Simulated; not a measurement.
**CH4BeGeSi: density, localisation and related maps**

```yaml
atoms:
  - { symbol: C, position_ang: [-1.3561, 0.1930, -0.1851] }
  - { symbol: Be, position_ang: [-1.3904, -0.0960, 1.5033] }
  - { symbol: Ge, position_ang: [-2.7227, -0.4263, -1.3962] }
  - { symbol: Si, position_ang: [-1.1264, -1.7050, -0.1245] }
  - { symbol: H, position_ang: [-1.4186, 0.2380, 2.7929] }
  - { symbol: H, position_ang: [-0.7975, 1.1250, -0.3542] }
  - { symbol: H, position_ang: [0.1893, -2.3607, -0.3820] }
  - { symbol: H, position_ang: [-1.3623, -1.8388, 1.3943] }
```

Geometry: B3LYP-D3(BJ)/def2-SVP.

Level of theory: isolated molecule in a Gaussian basis; Kohn-Sham density functional theory, functional PBE0.

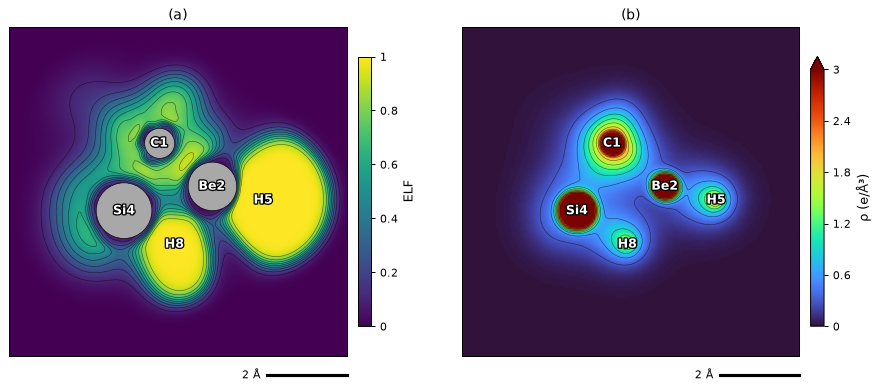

Figure 1. (a) ELF; (b) total electron density on the plane of atoms C1, Be2 and Si4. Grey discs cover the atomic cores in the ELF map.

**Read the bonding off the picture.**

The plane passes through C, Be, Si and H nuclei.
C–Be (1.71 Å): ρ is about 0.84 e/Å³ halfway; the ELF peaks at about 0.90 between the atoms, as expected for a shared but strongly polarised pair.
C–Si (1.91 Å): ρ at the midpoint is about 0.78 e/Å³; the ELF peaks at about 0.85 between the atoms; a shared electron pair.
Be–Si (2.30 Å): the density is about 0.39 e/Å³ at the midpoint; the ELF is about 0.50 at the midpoint.
Be–H (1.33 Å): the density is about 0.65 e/Å³ at the midpoint; the ELF climbs to about 1 towards the hydrogen.

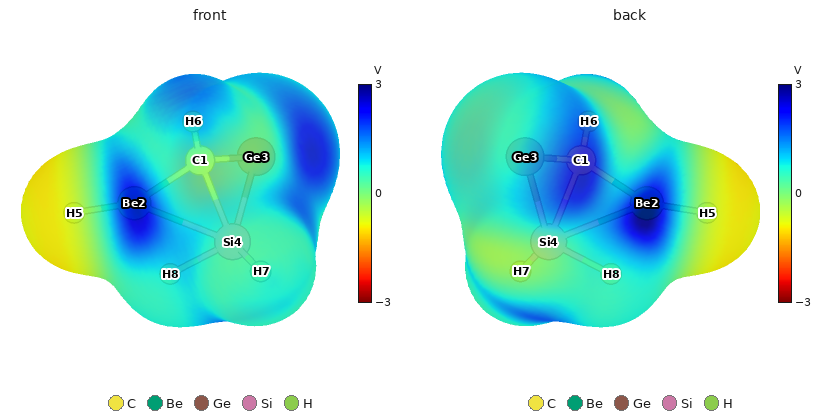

Figure 2. The molecular electrostatic potential painted on the density surface at 0.004 e/bohr³, seen from the front and from behind; the colour scale runs from red (negative) to blue (positive).

**Describe the electrostatic potential map.**

The most negative region (about −1.0 V) lies over H5, the most positive (about +2.7 V) over Be2.

**How polar is the molecule by this calculation?**

Its dipole moment is 1.83 D.

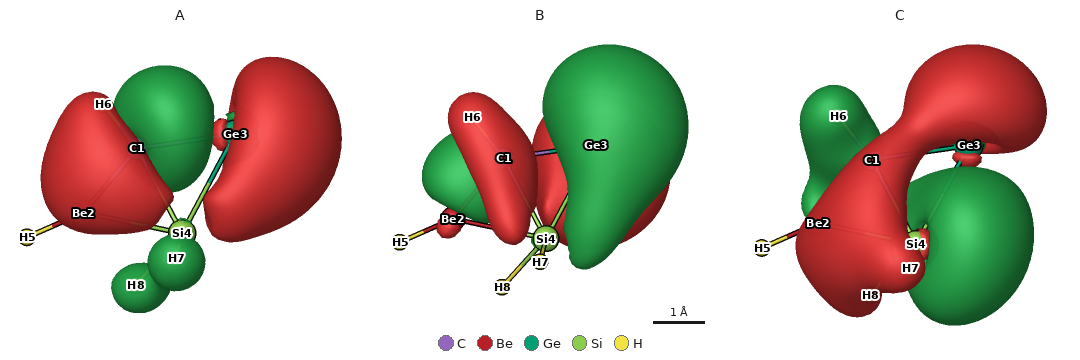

Figure 3. Three frontier orbitals at ±0.08 Å⁻³ᐟ² (green and red are the two phases), in no order.

**Which picture is the HOMO−1, the HOMO and the LUMO?**

A is the HOMO−1 (−7.57 eV). Its weight (Hirshfeld) is mainly on Ge3 (about 45 %) and C1 (about 35 %). C is the HOMO (−6.71 eV). By Hirshfeld shares it lies mainly on Si4 (about 40 %), Ge3 (about 35 %) and C1 (about 10 %). B is the LUMO (−2.57 eV). By Hirshfeld shares it lies mainly on Ge3 (about 70 %), C1 (about 10 %) and Si4 (about 10 %).

**What is the HOMO–LUMO gap?**

4.14 eV between the orbital energies.

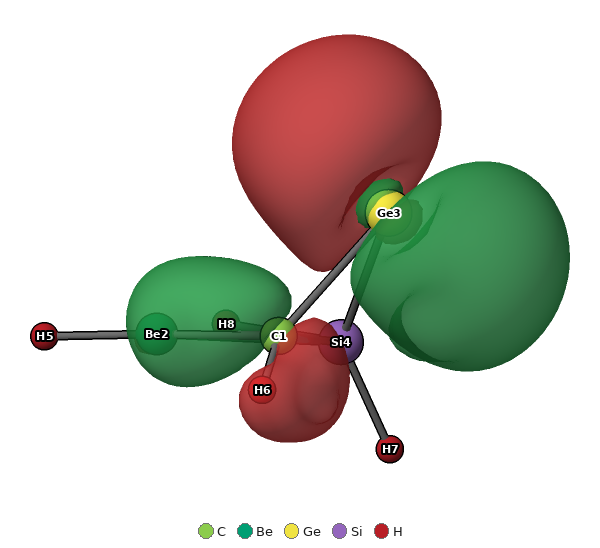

Figure 4. One frontier orbital at ±0.1 Å⁻³ᐟ² (green and red are the two phases), seen from one side.

**Which orbital is it: HOMO or LUMO?**

The LUMO, at −2.57 eV. By Hirshfeld shares it lies mainly on Ge3 (about 70 %), C1 (about 10 %) and Si4 (about 10 %).

Run time: the run behind this (8 atoms in its input) took 6 s of wall time on 2 threads of Arm Neoverse V2. The command was `dft run input.yaml --threads 2 --pin off --max-ram 4350MiB --events-out events.jsonl --progress --plain --runs-dir runs`. The host was shared, so the time is rough. The program was a development build.
